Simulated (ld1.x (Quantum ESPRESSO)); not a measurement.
# Pseudopotential generation for Os: TM, LDA (PW92)

Task: generate the file, and judge it by its errors in other configurations, its logarithmic derivatives, its ghosts and its cutoff.

The numbers are computed with ld1.x (Quantum ESPRESSO) 7.5 (LDA (PW92), scalar-relativistic, spin-unpolarised reference atom).

## Step 1: The design

The settings as typed:

```
element                 : osmium (Os, Z = 76)
type                    : norm-conserving Troullier–Martins (Kleinman–Bylander form)
frozen core             : [Xe] 4f14
valence charge          : 8
reference configuration : 5d6 6s1.5 6p0.5
partial waves           : 6s (bound): rc 2.35 bohr; 6p (bound): rc 2.90 bohr; 5d (bound): rc 2.40 bohr
local potential         : the d channel
core correction         : not asked for
```

An earlier all-electron run gives the scale for the radii.

All-electron outer shells of the reference configuration (LDA (PW92), scalar-relativistic, ld1.x):

```json
{"shell": "4f", "level (eV)": "-53.22", "outermost node (bohr)": "–", "outermost maximum (bohr)": "0.40"}
{"shell": "5p", "level (eV)": "-51.98", "outermost node (bohr)": "0.55", "outermost maximum (bohr)": "1.03"}
{"shell": "5d", "level (eV)": "-7.32", "outermost node (bohr)": "0.60", "outermost maximum (bohr)": "1.36"}
{"shell": "6s", "level (eV)": "-7.02", "outermost node (bohr)": "1.20", "outermost maximum (bohr)": "2.45"}
{"shell": "6p", "level (eV)": "-1.88", "outermost node (bohr)": "1.43", "outermost maximum (bohr)": "3.47"}
```

## Step 2: Generation

Os.in

```
 &input
   title='Os', zed=76., rel=1, dft='PW', iswitch=3,
   config='[Xe] 4f14 5d6 6s1.5 6p0.5',
   nld=3, rlderiv=3.15, eminld=-3.0, emaxld=5.0, deld=0.02
 /
 &inputp
   pseudotype=2, tm=.true., lloc=2,
   nlcc=.false.,
   file_pseudopw='Os.UPF', file_wfcaegen='ae.wfc', file_wfcncgen='nc.wfc', file_beta='beta', file_chi='chi'
 /
3
6S  1  0   1.50   0.00  2.35  2.35  0.0
6P  2  1   0.50   0.00  2.90  2.90  0.0
5D  3  2   6.00   0.00  2.40  2.40  0.0
 &test
   configts(1)='5d6 6s1.5 6p0.5'
 /
```

Started as:

```sh
ld1.x < Os.in > Os.out
```

What the program wrote to Os.out (without the banner and most projector matrices):

```text
     Program LD1 v.7.5
     --------------------------- All-electron run ----------------------------

     Os
     scalar relativistic calculation

     atomic number is 76.00
     dft =PW   lsd =0 sic =0 latt =0  beta=0.20 tr2=1.0E-14
     Exchange-correlation= PW
                           (   1   4   0   0   0   0   0)
     mesh =1275 r(mesh) =  98.91557 a.u. xmin = -7.00 dx = 0.01250
     1 Ry =  13.60569312 eV, c = 137.03599908

     n l     nl                  e(Ry)          e(Ha)          e(eV)
     1 0     1S 1( 2.00)     -5425.7251     -2712.8626    -73820.7513
     2 0     2S 1( 2.00)      -945.0870      -472.5435    -12858.5641
     2 1     2P 1( 6.00)      -823.2082      -411.6041    -11200.3180
     3 0     3S 1( 2.00)      -219.9550      -109.9775     -2992.6407
     3 1     3P 1( 6.00)      -184.1769       -92.0884     -2505.8542
     4 0     4S 1( 2.00)       -46.4218       -23.2109      -631.6001
     4 1     4P 1( 6.00)       -34.6832       -17.3416      -471.8886
     3 2     3D 1(10.00)      -144.1548       -72.0774     -1961.3261
     5 0     5S 1( 2.00)        -6.8180        -3.4090       -92.7634
     5 1     5P 1( 6.00)        -3.8207        -1.9103       -51.9827
     4 2     4D 1(10.00)       -20.1125       -10.0563      -273.6448
     4 3     4F 1(14.00)        -3.9115        -1.9557       -53.2186
     5 2     5D 1( 6.00)        -0.5380        -0.2690        -7.3202
     6 0     6S 1( 1.50)        -0.5163        -0.2581        -7.0245
     6 1     6P 1( 0.50)        -0.1385        -0.0693        -1.8850

     final scf error:  6.3E-15 reached in  28 iterations

     Etot =  -34487.845177 Ry,  -17243.922589 Ha, -469231.037953 eV

     Ekin =   38224.804617 Ry,   19112.402309 Ha,  520074.961306 eV
     Encl =  -85494.044523 Ry,  -42747.022262 Ha,-1163205.733624 eV
     Eh   =   13437.993776 Ry,    6718.996888 Ha,  182833.219508 eV
     Exc  =    -656.599047 Ry,    -328.299524 Ha,   -8933.485142 eV

     normalization and overlap integrals

     s(1S/1S) =  1.000000  <r> =   0.0177  <r2> =    0.0004  r(max) =   0.0110
     s(2S/2S) =  1.000000  <r> =   0.0749  <r2> =    0.0066  r(max) =   0.0636
     s(2P/2P) =  1.000000  <r> =   0.0673  <r2> =    0.0055  r(max) =   0.0520
     s(3S/3S) =  1.000000  <r> =   0.1940  <r2> =    0.0431  r(max) =   0.1794
     s(3P/3P) =  1.000000  <r> =   0.1947  <r2> =    0.0439  r(max) =   0.1772
     s(4S/4S) =  1.000000  <r> =   0.4321  <r2> =    0.2107  r(max) =   0.4042
     s(4P/4P) =  1.000000  <r> =   0.4597  <r2> =    0.2404  r(max) =   0.4250
     s(3D/3D) =  1.000000  <r> =   0.1763  <r2> =    0.0364  r(max) =   0.1450
     s(5S/5S) =  1.000000  <r> =   1.0049  <r2> =    1.1343  r(max) =   0.9110
     s(5P/5P) =  1.000000  <r> =   1.1687  <r2> =    1.5480  r(max) =   1.0323
     s(4D/4D) =  1.000000  <r> =   0.4893  <r2> =    0.2771  r(max) =   0.4357
     s(4F/4F) =  1.000000  <r> =   0.5565  <r2> =    0.3822  r(max) =   0.4042
     s(5D/5D) =  1.000000  <r> =   1.8002  <r2> =    3.9076  r(max) =   1.3590
     s(6S/6S) =  1.000000  <r> =   2.9293  <r2> =    9.8091  r(max) =   2.4455
     s(6P/6P) =  1.000000  <r> =   4.4510  <r2> =   23.3187  r(max) =   3.4704

     ------------------------ End of All-electron run ------------------------

     --------------------- Generating NC pseudopotential ---------------------

      Generating local pot.: lloc=2, matching radius rcloc =   2.4000

      Wfc   6S  rcut= 2.326  Using Troullier-Martins method

      Wfc   6P  rcut= 2.913  Using Troullier-Martins method

     ------------------- End of pseudopotential generation -------------------

     [... the all-electron block is printed once more ...]


     Computing logarithmic derivative in   3.15989
     Computing logarithmic derivative in   3.15989
     Computing the partial wave expansion
     R is outside the sphere for l=    0 j= 0.00
     R is outside the sphere for l=    1 j= 0.00
       no projector for channel:   2

     ---------------------- Testing the pseudopotential ----------------------

     Os
     scalar relativistic calculation

     atomic number is 76.00   valence charge is  8.00
     dft =PW   lsd =0 sic =0 latt =0  beta=0.20 tr2=1.0E-14
     mesh =1275 r(mesh) =  98.91557 xmin = -7.00 dx = 0.01250

     n l     nl             e AE (Ry)        e PS (Ry)    De AE-PS (Ry)
     3 2     5D   1( 6.00)       -0.53802       -0.53802        0.00000
     1 0     6S   1( 1.50)       -0.51629       -0.51629        0.00000
     2 1     6P   1( 0.50)       -0.13855       -0.13855       -0.00000

     eps = 2.9E-15  iter = 17

     Etot =  -34487.845177 Ry,  -17243.922589 Ha, -469231.037953 eV
     Etotps =   -29.659172 Ry,     -14.829586 Ha,    -403.533593 eV

     Ekin =      24.021269 Ry,      12.010634 Ha,     326.826014 eV
     Encl =     -76.358855 Ry,     -38.179427 Ha,   -1038.915147 eV
     Ehrt =      27.263216 Ry,      13.631608 Ha,     370.934954 eV
     Ecxc =      -5.466745 Ry,      -2.733372 Ha,     -74.378849 eV
     Epseu=       0.881942 Ry,       0.440971 Ha,      11.999436 eV

     ---------------------- End of pseudopotential test ----------------------
```

It took 3.8 s on 1 thread of Intel Xeon 6975P-C, shared host. (Generation and the later configuration tests together.)

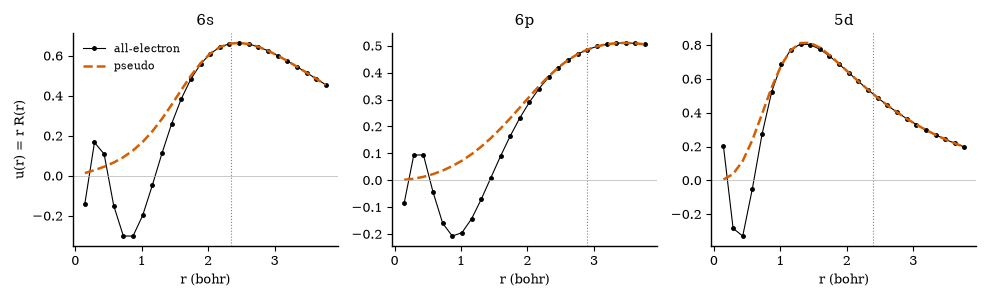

All-electron and pseudo partial waves (6s, 6p, 5d), with the matching radii dotted. The curves join 26 sampled radii, too few to resolve the innermost nodes.

## Step 3: Testing the new file in other configurations

Os.test.in

```
 &input
   title='Os', zed=76., rel=1, dft='PW', iswitch=2,
   config='[Xe] 4f14 5d6 6s1.5 6p0.5'
 /
 &test
   file_pseudo='Os.UPF', nconf=10,
   configts(1)='5d6 6s1.5 6p0.5',
   configts(2)='5d6 6s2 6p0',
   configts(3)='5d6 6s1 6p0',
   configts(4)='5d6 6s0 6p0',
   configts(5)='5d7 6s1 6p0',
   configts(6)='5d4 6s0 6p0',
   configts(7)='5d5 6s0 6p0',
   configts(8)='5d6.5 6s1.5 6p0',
   configts(9)='5d6 6s1.5 6p0.5', lsdts(9)=1,
   configts(10)='5d6 6s2 6p0', lsdts(10)=1
 /
```

Started as:

```sh
ld1.x < Os.test.in > Os.test.out
```

Os.test.out, the pseudopotential blocks, each with the warnings that came before it:

```text
     ---------------------- Testing the pseudopotential ----------------------

     Os
     scalar relativistic calculation

     atomic number is 76.00   valence charge is  8.00
     dft =PW   lsd =0 sic =0 latt =0  beta=0.20 tr2=1.0E-14
     mesh =1275 r(mesh) =  98.91557 xmin = -7.00 dx = 0.01250

     n l     nl             e AE (Ry)        e PS (Ry)    De AE-PS (Ry)
     3 2     5D   1( 6.00)       -0.53802       -0.53802        0.00000
     1 0     6S   1( 1.50)       -0.51629       -0.51629        0.00000
     2 1     6P   1( 0.50)       -0.13855       -0.13855       -0.00000

     eps = 4.5E-15  iter = 17

     Etot =  -34487.845177 Ry,  -17243.922589 Ha, -469231.037953 eV
     Etotps =   -29.659172 Ry,     -14.829586 Ha,    -403.533596 eV

     Ekin =      24.021269 Ry,      12.010634 Ha,     326.826010 eV
     Encl =     -76.358855 Ry,     -38.179427 Ha,   -1038.915146 eV
     Ehrt =      27.263216 Ry,      13.631608 Ha,     370.934953 eV
     Ecxc =      -5.466745 Ry,      -2.733372 Ha,     -74.378849 eV
     Epseu=       0.881942 Ry,       0.440971 Ha,      11.999436 eV

     ---------------------- End of pseudopotential test ----------------------

     ---------------------- Testing the pseudopotential ----------------------

     Os
     [...]
     n l     nl             e AE (Ry)        e PS (Ry)    De AE-PS (Ry)
     3 2     5D   1( 6.00)       -0.47492       -0.47486       -0.00006
     1 0     6S   1( 2.00)       -0.46884       -0.46904        0.00020
     2 1     6P   1( 0.00)       -0.10237       -0.10240        0.00003

     eps = 6.1E-15  iter = 12

     Etot =  -34488.030947 Ry,  -17244.015474 Ha, -469233.565484 eV
     Etotps =   -29.845026 Ry,     -14.922513 Ha,    -406.062261 eV
     dEtot_ae =      -0.185770 Ry
     dEtot_ps =      -0.185853 Ry,   Delta E=       0.000083 Ry

     [...]
     ---------------------- End of pseudopotential test ----------------------

     Warning: n=2, l=1 expected 0 nodes, found 1
     ---------------------- Testing the pseudopotential ----------------------

     Os
     [...]
     n l     nl             e AE (Ry)        e PS (Ry)    De AE-PS (Ry)
     3 2     5D   1( 6.00)       -1.05852       -1.05685       -0.00167
     1 0     6S   1( 1.00)       -0.98983       -0.98943       -0.00040
     2 1     6P   1( 0.00)       -0.53660       -0.53660        0.00000

     eps = 2.4E-16  iter = 14

     Etot =  -34487.306565 Ry,  -17243.653282 Ha, -469223.709760 eV
     Etotps =   -29.120414 Ry,     -14.560207 Ha,    -396.203422 eV
     dEtot_ae =       0.538612 Ry
     dEtot_ps =       0.538758 Ry,   Delta E=      -0.000146 Ry

     [...]
     ---------------------- End of pseudopotential test ----------------------

     ---------------------- Testing the pseudopotential ----------------------

     Os
     [...]
     n l     nl             e AE (Ry)        e PS (Ry)    De AE-PS (Ry)
     3 2     5D   1( 6.00)       -1.70725       -1.70253       -0.00472
     1 0     6S   1( 0.00)       -1.55618       -1.55370       -0.00248
     2 1     6P   1( 0.00)       -1.02423       -1.28622        0.26200  !

     eps = 4.3E-16  iter =  9

     Etot =  -34486.036814 Ry,  -17243.018407 Ha, -469206.433922 eV
     Etotps =   -27.851514 Ry,     -13.925757 Ha,    -378.939149 eV
     dEtot_ae =       1.808363 Ry
     dEtot_ps =       1.807659 Ry,   Delta E=       0.000704 Ry

     [...]
     ---------------------- End of pseudopotential test ----------------------

     ---------------------- Testing the pseudopotential ----------------------

     Os
     [...]
     n l     nl             e AE (Ry)        e PS (Ry)    De AE-PS (Ry)
     3 2     5D   1( 7.00)       -0.36207       -0.36011       -0.00196
     1 0     6S   1( 1.00)       -0.41842       -0.41988        0.00146
     2 1     6P   1( 0.00)       -0.08136       -0.07999       -0.00136

     eps = 5.4E-15  iter = 10

     Etot =  -34488.005115 Ry,  -17244.002557 Ha, -469233.214019 eV
     Etotps =   -29.816929 Ry,     -14.908464 Ha,    -405.679982 eV
     dEtot_ae =      -0.159938 Ry
     dEtot_ps =      -0.157756 Ry,   Delta E=      -0.002181 Ry

     [...]
     ---------------------- End of pseudopotential test ----------------------

     Warning: n=1, l=0 expected 0 nodes, found 1
     ---------------------- Testing the pseudopotential ----------------------

     Os
     [...]
     n l     nl             e AE (Ry)        e PS (Ry)    De AE-PS (Ry)
     3 2     5D   1( 4.00)       -3.56362       -3.56059       -0.00303
     1 0     6S   1( 0.00)       -3.03218       -3.29667        0.26449  !
     2 1     6P   1( 0.00)       -2.30868       -2.30868        0.00000

     eps = 2.8E-17  iter =  7

     Etot =  -34480.821766 Ry,  -17240.410883 Ha, -469135.479584 eV
     Etotps =   -22.642597 Ry,     -11.321298 Ha,    -308.068226 eV
     dEtot_ae =       7.023411 Ry
     dEtot_ps =       7.016575 Ry,   Delta E=       0.006835 Ry

     [...]
     ---------------------- End of pseudopotential test ----------------------

     ---------------------- Testing the pseudopotential ----------------------

     Os
     [...]
     n l     nl             e AE (Ry)        e PS (Ry)    De AE-PS (Ry)
     3 2     5D   1( 5.00)       -2.59447       -2.59093       -0.00353
     1 0     6S   1( 0.00)       -2.26474       -2.25739       -0.00734  !
     2 1     6P   1( 0.00)       -1.63467       -1.63467        0.00000

     eps = 3.5E-15  iter =  7

     Etot =  -34483.893846 Ry,  -17241.946923 Ha, -469177.277352 eV
     Etotps =   -25.712359 Ry,     -12.856179 Ha,    -349.834460 eV
     dEtot_ae =       3.951331 Ry
     dEtot_ps =       3.946814 Ry,   Delta E=       0.004518 Ry

     [...]
     ---------------------- End of pseudopotential test ----------------------

     ---------------------- Testing the pseudopotential ----------------------

     Os
     [...]
     n l     nl             e AE (Ry)        e PS (Ry)    De AE-PS (Ry)
     3 2     5D   1( 6.50)       -0.41628       -0.41496       -0.00132
     1 0     6S   1( 1.50)       -0.44288       -0.44362        0.00074
     2 1     6P   1( 0.00)       -0.09149       -0.09166        0.00017

     eps = 5.4E-15  iter = 10

     Etot =  -34488.025835 Ry,  -17244.012917 Ha, -469233.495928 eV
     Etotps =   -29.839177 Ry,     -14.919588 Ha,    -405.982681 eV
     dEtot_ae =      -0.180658 Ry
     dEtot_ps =      -0.180004 Ry,   Delta E=      -0.000653 Ry

     [...]
     ---------------------- End of pseudopotential test ----------------------

     BEWARE! Errors in PS-KS equations
     ---------------------- Testing the pseudopotential ----------------------

     Os
     [...]
     n l     nl             e AE (Ry)        e PS (Ry)    De AE-PS (Ry)
     3 2     5D   1( 5.00)       -0.59886       -0.86324        0.26438  !
     1 0     6S   1( 1.00)       -0.55938       -0.77451        0.21514  !
     2 1     6P   1( 0.50)       -0.16055       -0.19994        0.03939  !
     3 2     5D   2( 1.00)       -0.42277       -0.54712        0.12435  !
     1 0     6S   2( 0.50)       -0.43429       -0.63259        0.19831  !
     2 1     6P   2( 0.00)       -0.09595       -0.12474        0.02879  !

     eps = 7.7E-15  iter = 40

     Etot =  -34488.043141 Ry,  -17244.021571 Ha, -469233.731390 eV
     Etotps =   -29.976335 Ry,     -14.988168 Ha,    -407.848819 eV
     dEtot_ae =      -0.197964 Ry
     dEtot_ps =      -0.317163 Ry,   Delta E=       0.119199 Ry

     [...]
     ---------------------- End of pseudopotential test ----------------------

     ---------------------- Testing the pseudopotential ----------------------

     Os
     [...]
     n l     nl             e AE (Ry)        e PS (Ry)    De AE-PS (Ry)
     3 2     5D   1( 5.00)       -0.53772       -0.58110        0.04338  !
     1 0     6S   1( 1.00)       -0.50492       -0.51395        0.00903  !
     2 1     6P   1( 0.00)       -0.11667       -0.11667        0.00000
     3 2     5D   2( 1.00)       -0.38067       -0.28743       -0.09323  !
     1 0     6S   2( 1.00)       -0.41881       -0.40617       -0.01263  !
     2 1     6P   2( 0.00)       -0.08546       -0.08546        0.00000

     eps = 4.6E-15  iter = 16

     Etot =  -34488.187070 Ry,  -17244.093535 Ha, -469235.689642 eV
     Etotps =   -30.135686 Ry,     -15.067843 Ha,    -410.016899 eV
     dEtot_ae =      -0.341893 Ry
     dEtot_ps =      -0.476514 Ry,   Delta E=       0.134621 Ry

     [...]
     ---------------------- End of pseudopotential test ----------------------
```

1 test gave no usable energy difference.

The tests as a table, with energies relative to 5d6 6s1.5 6p0.5. Spin-polarised rows fill open shells by Hund's rule and count from the unpolarised reference. A star marks tests that logged a warning. The frozen-core shift comes from a second all-electron run, not shown, with the core orbitals held at their reference shape; it is that run's ΔE less the relaxed one.

| valence configuration | charge | ΔE all-electron (eV) | error AE − PS (meV) | frozen-core shift (meV) |
| --- | --- | --- | --- | --- |
| 5d6 6s2 6p0 | 0 | -2.528 | +1.1 | -0.5 |
| 5d6 6s1 6p0 * | +1 | 7.328 | -2.0 | +3.0 |
| 5d6 6s0 6p0 | +2 | 24.604 | +9.6 | +12 |
| 5d7 6s1 6p0 | 0 | -2.176 | -30 | +26 |
| 5d4 6s0 6p0 * | +4 | 95.558 | +93 | +532 |
| 5d5 6s0 6p0 | +3 | 53.761 | +61 | +122 |
| 5d6.5 6s1.5 6p0 | 0 | -2.458 | -8.9 | +8.3 |
| 5d6 6s2 6p0 (spin-polarised) | 0 | -4.652 | +1832 | +22 |

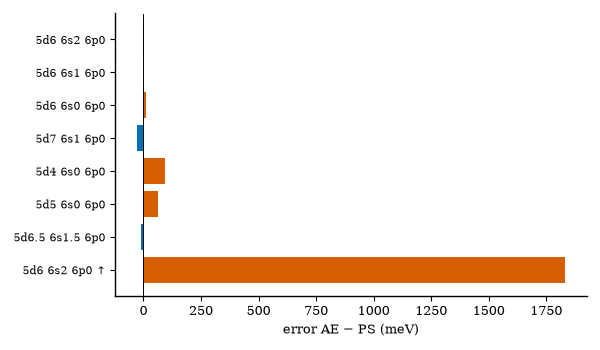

Error of the potential in each test configuration; ↑ marks spin-polarised tests.

## Step 4: Does it scatter like the atom?

Taken from the files of the generation run. The phase is arctan(r·u′/u) with u = r·R, unwrapped, with energies in Ry. A pole is an energy at which the radial function vanishes at the test radius. The pseudo phase is shifted by a multiple of π to meet the all-electron one at the reference energy. Levels narrower than the energy grid can be missing from the poles. The last column is the largest difference on the grid between −1 and +1 Ry.

| channel | radius (bohr) | reference (Ry) | poles AE | poles PS | window around the reference with phases within 0.05 rad (Ry) | largest difference near zero (rad) |
| --- | --- | --- | --- | --- | --- | --- |
| s | 3.16 | -0.52 | 0.46 | 0.45 | below 2.1 | 0.004 |
| p | 3.16 | -0.14 | 1.65 | -0.43, 1.72 | -0.4 to 3.8 | 3.126 |
| d | 3.16 | -0.54 | -0.36, 3.77 | -0.36, 3.82 | below 1.3 | 0.009 |

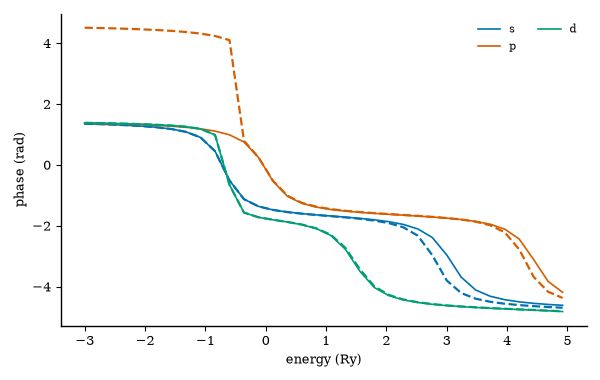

All-electron (solid) and pseudo (dashed) phases against energy.

## Step 5: Cutoff and ghost test in a Bessel basis

A separate test, outside the generator: the pseudo-atom's Hamiltonian at the reference potential is diagonalised in spherical Bessel functions j_l(qr) that vanish at 20 bohr, with q² up to the cutoff.

All-electron valence levels (Ry): 6s -0.5163, 6p -0.1386, 5d -0.5380. The lowest levels of each channel (Ry) by cutoff; the last column sums, over occupied levels, occupation times the distance from the level at 400 Ry. A positive value at high cutoff is not a bound level.

```tsv
cutoff (Ry)	s #1	s #2	p #1	p #2	d #1	f #1	Σ f·Δε (mRy)
8	-1.3935	-0.5078	-0.1384	0.0312	-0.1172	0.0968	2537.6
10	-2.1659	-0.5101	-0.1385	0.0312	-0.2096	0.0968	1979.7
12	-2.7652	-0.5124	-0.1386	0.0312	-0.3051	0.0968	1403.5
18	-3.4728	-0.5159	-0.2117	-0.1385	-0.4759	0.0968	373.6
21	-3.5496	-0.5161	-0.3248	-0.1385	-0.5084	0.0968	178.0
25	-3.5768	-0.5161	-0.3996	-0.1385	-0.5259	0.0968	73.1
30	-3.5836	-0.5162	-0.4209	-0.1386	-0.5358	0.0968	13.5
35	-3.5838	-0.5162	-0.4248	-0.1386	-0.5378	0.0968	1.5
40	-3.5847	-0.5163	-0.4251	-0.1386	-0.5379	0.0968	0.5
45	-3.5852	-0.5163	-0.4251	-0.1386	-0.5379	0.0968	0.5
50	-3.5855	-0.5163	-0.4253	-0.1386	-0.5380	0.0968	0.3
400	-3.5857	-0.5163	-0.4257	-0.1386	-0.5380	0.0968	0.0
```

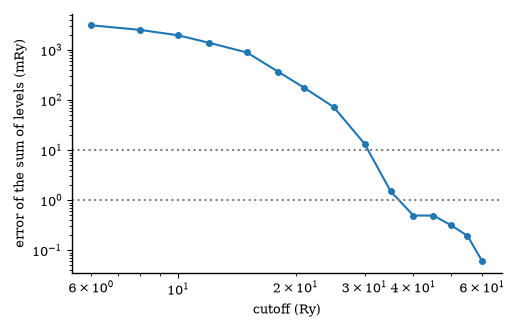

Occupation-weighted error of the valence levels against the cutoff; the dotted lines mark 10 and 1 mRy.

The sum stays within 10 mRy from 35 Ry and within 1 mRy from 40 Ry. The sum leaves out empty levels, which can need more. Ghost test: ghost states, bound below the all-electron valence or empty levels of the same l: s at -48.8 eV, p at -5.8 eV.

## Step 6: Summary of results

| quantity | value |
| --- | --- |
| cutoffs for 10 and 1 mRy, occupied levels | 35 Ry and 40 Ry |
| bound ghosts | s at -48.79 eV, p at -5.79 eV |
| largest test error (AE − PS), unpolarised tests | +93 meV, for 5d4 6s0 6p0 (one of 2 tests with a warning) (1 test unsolved) |
| largest phase difference near zero energy, channels read | 3.126 rad |

What this shows: A bound ghost (s, p) makes it unfit for use: electrons can fall into a state that the atom doesn't have. The worst unpolarised test, 5d4 6s0 6p0, is off by 93 meV on 95.6 eV; by total energies transferability rates as fair where solved. That test lies far up in energy; among those under 40 eV, nearer to bonding, the largest error is 30 meV. The spin-polarised tests miss by far more, up to 1832 meV (5d6 6s2 6p0). Of the tests 1 gave no usable energy difference, which is a warning in itself. The potential is soft on the atom at that tolerance: the looser tolerance needs 35 Ry. The slowest occupied level is 5d: taken alone it needs 35 Ry to come within 1 mRy, against 18 Ry for 6s. Near zero energy the largest phase difference among the channels read is 3.13 rad, in the p channel. A step near π is an extra or missing state, not a misfit of shape. The pseudo curves have a pole with no partner nearby in the atom's: p at -0.43 Ry. These are tests on the free atom; a crystal test is still owed.
